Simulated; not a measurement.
# A vibronic line shape

A model of a colour centre with displaced harmonic modes; the modes are chosen for illustration and stand for no material. The left panel shows one vibration and how strongly an electronic transition excites it, the right one the spectrum that follows at 4 K. The transition without any vibration lies at 1.553 eV (dashed).

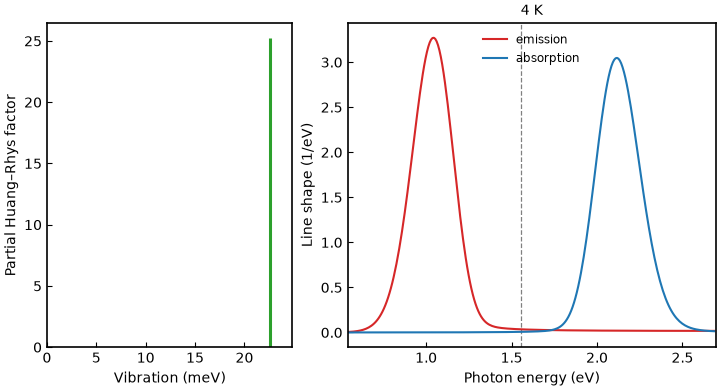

The Huang–Rhys factor is 25.20, the mean number of quanta that the transition leaves behind at low temperature, and the relaxation energy 0.57 eV. At absolute zero the zero-phonon line has a share exp(−25.20) = 1.1 × 10⁻¹¹ of the line shape, before the factor of the photon energy that emission and absorption add, so the spectrum is all sideband. Emission peaks at 1.045 eV and absorption at 2.117 eV, on either side of the zero-phonon line.

Values given without a source come from calculations.

The run (sum-sidebands (post-processing)) took 0.36 s on 1 thread of Arm Neoverse N1, shared host.
